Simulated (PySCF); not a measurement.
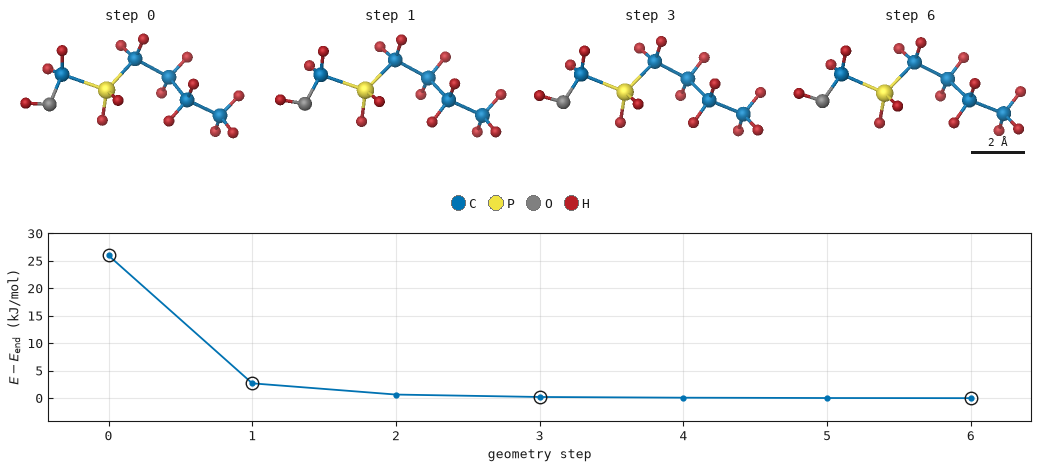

Frames of a relaxation of C$_{5}$H$_{14}$OP (charge +1), marked on the history of the run. Style: ball-and-stick. Shown at a tilt.

The start comes from GFN2-xTB. Its atoms were then displaced at random by about 0.01 Å.

The calculation used PBE0-D3(BJ)/def2-SVP geometry optimisation, gas phase in PySCF 2.14.0, density-fitted response routines. 

### Describe the path.

The atom that moves furthest after the best rigid fit is an H atom (0.45 Å). By element the largest moves are H 0.45 Å, O 0.30 Å, C 0.16 Å, P 0.14 Å. Some distances before and after: C–C 1.583 → 1.530 Å, H–P 1.361 → 1.411 Å, C–H 1.063 → 1.101 Å, H–O 0.941 → 0.966 Å. Bond angles that change, for instance: P–C–O 97.3° → 104.7°, P–C–H 111.5° → 106.8°, P–C–H 111.4° → 106.8°. Over 6 geometry steps the energy falls by 26.0 kJ/mol. From step 0 to 1: an H atom moves most (0.25 Å), energy −23.3 kJ/mol. From step 1 to 3: an H atom moves most (0.17 Å), energy −2.49 kJ/mol. From step 3 to 6: an H atom moves most (0.09 Å), energy −0.21 kJ/mol.

| step | E − E(0), kJ/mol |
| --- | --- |
| 0 | 0.00 |
| 1 | -23.29 |
| 2 | -25.34 |
| 3 | -25.78 |
| 4 | -25.91 |
| 5 | -25.97 |
| 6 | -25.99 |

The PBE0-D3(BJ)/def2-SVP geometry optimisation behind this (21 atoms in its input) needed 82 s (wall time) on one thread of Intel Xeon Platinum 8488C, with a peak memory of 0.71 GiB. The host was shared, so the time is rough.
